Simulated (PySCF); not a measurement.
**CuHO (charge +1): single-point calculation**

- system: CuHO, charge +1, multiplicity 2
- method: wB97X/cc-pVTZ, UKS (PySCF 2.14.0)

The geometry is that of the parent species in another charge or spin state. The geometry comes from this level: PBE0-D4/def2-TZVP.

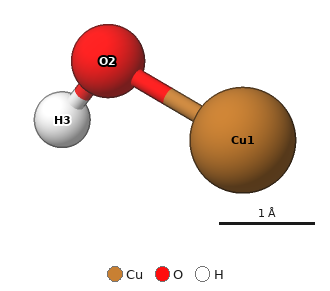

Figure 1. The structure (ball-and-stick view, seen at a tilt; atoms are numbered from 1 in the order of the input). Sticks mark near contacts.

### Input (job.py)
```python
from pyscf import gto, dft

mol = gto.M(
    atom=[
    ('Cu', (-1.152790, 0.285260, -0.596950)),
    ('O', (0.412870, 0.307820, 0.260030)),
    ('H', (0.739920, -0.593080, 0.336920)),
],
    charge=1,
    max_memory=1860,
    basis='cc-pvtz',
    verbose=3,
    spin=1,
)

myscf = dft.UKS(mol)
myscf.xc = 'wb97x'
myscf.conv_tol = 1e-10
myscf.grids.level = 5
myscf.kernel()
if not myscf.converged:
    myscf = myscf.newton().run(myscf.mo_coeff, myscf.mo_occ)

e_tot = myscf.e_tot
print('E = %.10f Eh' % e_tot)
```

Command:
```bash
OMP_NUM_THREADS=1 python job.py
```

### Log
```
WARN: HOMO -0.176479340870251 >= LUMO -0.176479340870251

converged SCF energy = -1716.07433790673  <S^2> = 0.75991088  2S+1 = 2.0098864
E = -1716.0743379067 Eh
```

### Summary

- outcome: converged
- total energy: −1716.074338 hartree
- basis functions: 112
- ⟨S²⟩: 0.760
- hardware: 1 thread of Arm Neoverse V2, 112 GiB of memory available, shared host
- wall time: 85 s
- peak memory: 0.6 GiB

### Notes

Further notes kept with the run: dipole of an ion depends on the origin.
